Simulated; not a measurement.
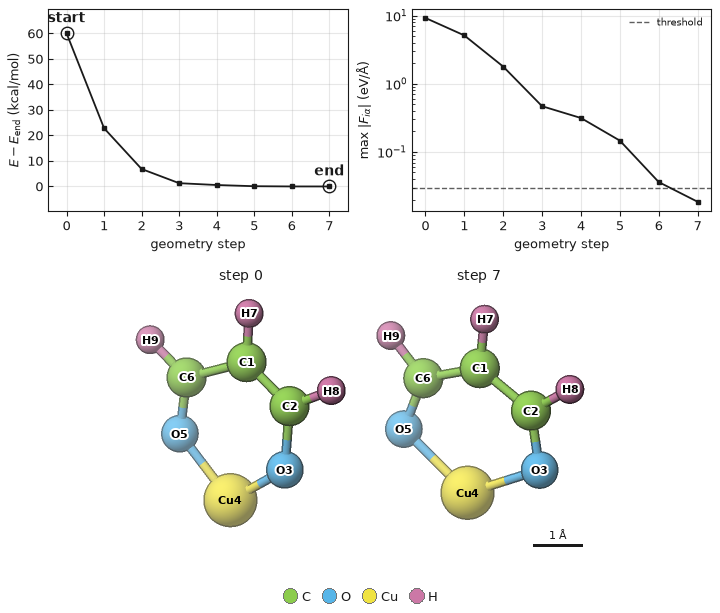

First and last geometry of a relaxation of C3H3CuO2 (coarse preliminary run), with the history of the run. The picture is a ball-and-stick view, seen at a tilt.

The start comes from a force field.

Computed with RKS PBE-D4/def2-SVP.

The input:
```yaml
crystal:
  periodic: [false, false, false]
  atoms:
    - {symbol: C, position_ang: [0.701400, 0.179900, 0.489000]}
    - {symbol: C, position_ang: [0.639500, -1.050200, 0.078200]}
    - {symbol: O, position_ang: [-0.420300, -1.540800, -0.726200]}
    - {symbol: Cu, position_ang: [-1.686000, -0.743900, -1.323900]}
    - {symbol: O, position_ang: [-1.379700, 0.814000, -0.617800]}
    - {symbol: C, position_ang: [-0.406700, 1.192700, 0.112600]}
    - {symbol: H, position_ang: [1.498300, 0.578100, 1.096700]}
    - {symbol: H, position_ang: [1.486200, -1.691500, 0.367200]}
    - {symbol: H, position_ang: [-0.344200, 2.215500, 0.507100]}
basis:
  gaussian: {orbitals: def2-SVP}
hamiltonian: {xc: pbe, dispersion: d4}
relax: {f_tol: 0.03, max_steps: 200}
```

Command:
```bash
dft run in.yaml --threads 4 --pin off --events-out ev --progress --plain --max-ram 11315MiB
```

> Did the run converge, and what did it change?

It converged. The largest move after the best rigid fit is that of O3, 0.39 Å. By element the largest moves are O 0.39 Å, C 0.19 Å, Cu 0.17 Å, H 0.14 Å. Some distances before and after: C1–Cu4 3.137 → 2.807 Å, O3–Cu4 1.611 → 1.897 Å, Cu4–O5 1.738 → 1.897 Å, C2–O3 1.418 → 1.286 Å. Bond angles that change, for instance: C2–O3–Cu4 128.8° → 105.7°, O3–Cu4–O5 98.9° → 118.2°, C1–C6–O5 119.4° → 129.8°. After 7 geometry steps the energy has fallen by 60.1 kcal/mol. The largest force component goes from 9.3 to 0.019 eV/Å.

Run time: the run behind this (9 atoms in its input) took 17 s of wall time on 4 threads of Arm Neoverse V1. The host was shared, so the time is rough. The program was a development build.
